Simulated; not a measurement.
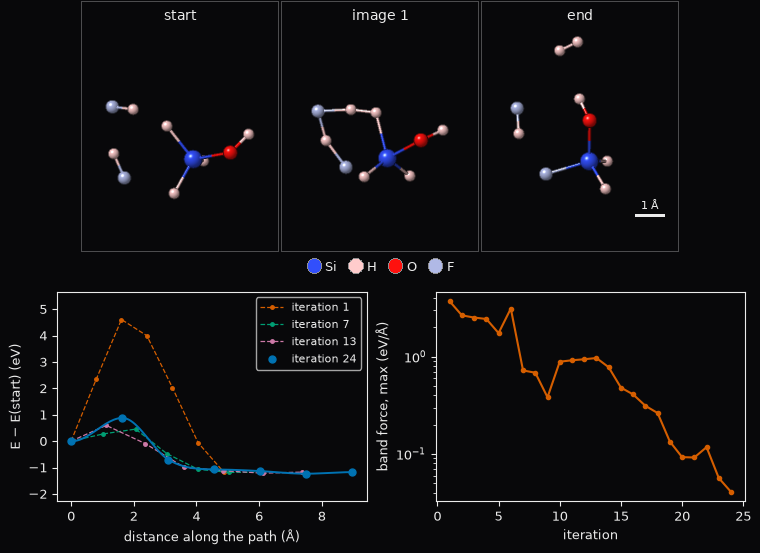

A nudged-elastic-band calculation for SiH6OF2. Images are numbered from 0 (start) to 6 (end). The plot follows the band through its iterations. Style: ball-and-stick. Shown at a tilt.

These are results of an electronic-structure code, RKS PBE0-D4/def2-SVP, not measurements. Set-up: 5 movable images; climbing image.

> Did the band converge, and can the barrier be trusted?

The run is converged, with reservations. The band converged in 24 iterations. The largest component of the band force went from 3.7 to 0.041 eV/Å. The climbing image converged on the top of the path. The largest force component is 0.49 eV/Å at the start and 0.67 eV/Å at the end; unless such forces sit on atoms held in place, that end is no minimum, and the barrier measured from it can be far off. The first iteration put the highest image at 4.61 eV. The energy climbs by 0.88 eV to image 1 and then falls by 2.05 eV, so the end point sits at −1.17 eV. Image 5 lies below both ends, at −1.23 eV, so an end isn't at the bottom of its valley.

A run of the calculation behind this (10 atoms in its input) needed 2.4 min of wall time on 4 threads of Arm Neoverse V1. The command was `dft run in.yaml --threads 4 --pin off --events-out ev --progress --plain --max-ram 9574MiB`. The host was shared, and the program was a development build.
